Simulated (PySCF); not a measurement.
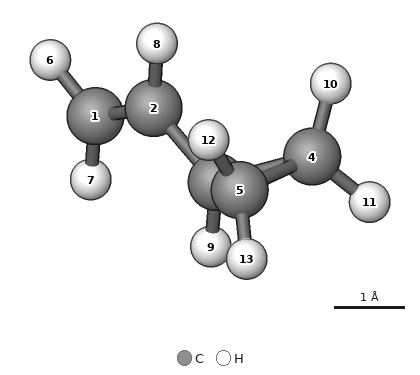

**Figure 1.** The structure as given in the input (ball-and-stick view, seen at a tilt; atoms are numbered from 1 in the order of the input). Bond lengths as drawn: C–C 1.32 to 1.51 Å and C–H 1.08 Å.

## Single-point calculation of C5H8

C5H8 (Ethenylcyclopropane), computed with CCSD(T)/cc-pVDZ, RHF (PySCF 2.14.0).

The geometry comes from this level: GFN2-xTB.

## The input (job.py)
```python
from pyscf import gto, cc

molecule = gto.M(
    atom='''
C   -1.960620  -1.119870  -0.038030
C   -1.093030  -0.122900   0.011170
C    0.366060  -0.291940   0.001820
C    1.220370   0.711990  -0.730110
C    1.229700   0.681770   0.761610
H   -3.023590  -0.951810  -0.030190
H   -1.639540  -2.147590  -0.088940
H   -1.441870   0.900960   0.060050
H    0.694570  -1.323930  -0.022350
H    0.720660   1.533290  -1.221230
H    2.086240   0.348780  -1.262030
H    0.738150   1.483440   1.291770
H    2.102910   0.297800   1.266450
''',
    basis='cc-pvdz',
    charge=0,
    verbose=3,
    spin=0,
    max_memory=1860,
)

myscf = molecule.RHF()
myscf.conv_tol = 1e-10
myscf.kernel()
if not myscf.converged:
    myscf = myscf.newton().run(myscf.mo_coeff, myscf.mo_occ)

mycc = cc.CCSD(myscf, frozen=5)
mycc.kernel()
e_t = mycc.ccsd_t()
e_final = mycc.e_tot + e_t
print('E = %.10f Eh' % e_final)
```

Hardware: 1 thread of Intel Xeon @ 2.70GHz, 189 GiB of memory available, shared host.

Launched with:
```bash
OMP_NUM_THREADS=1 python job.py
```

## What the program printed
```
converged SCF energy = -193.955620097883
E(CCSD) = -194.6930695538082  E_corr = -0.7374494559251442
CCSD(T) correction = -0.025394716982086
E = -194.7184642708 Eh
```

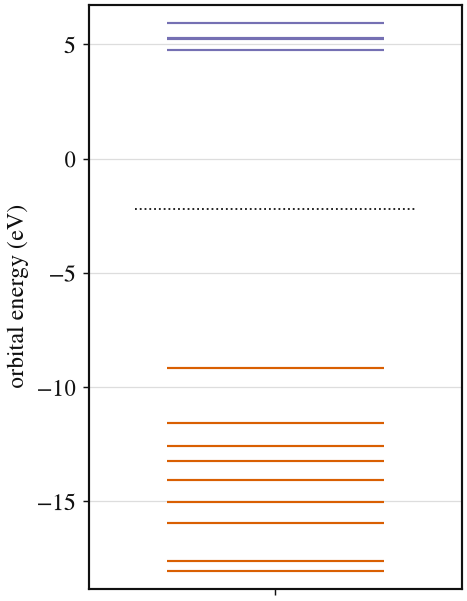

**Figure 2.** Orbital energies near the frontier (SCF reference); the dotted line parts filled from empty levels, and levels within 0.02 eV of each other stand side by side. Highest filled −9.18 eV, lowest empty 4.76 eV, 13.94 eV apart.

## Key numbers

| quantity | value |
| --- | --- |
| outcome | converged |
| total energy | −194.718464 hartree |
| SCF energy | −193.955620 hartree |
| correlation energy | −0.762844 hartree |
| (T) correction | −0.025395 hartree |
| basis functions | 110 |
| T1 diagnostic | 0.009 |
| HOMO of the SCF reference | −9.18 eV |
| LUMO of the SCF reference | 4.76 eV |
| wall time | 82 s |
| peak memory | 0.94 GiB |
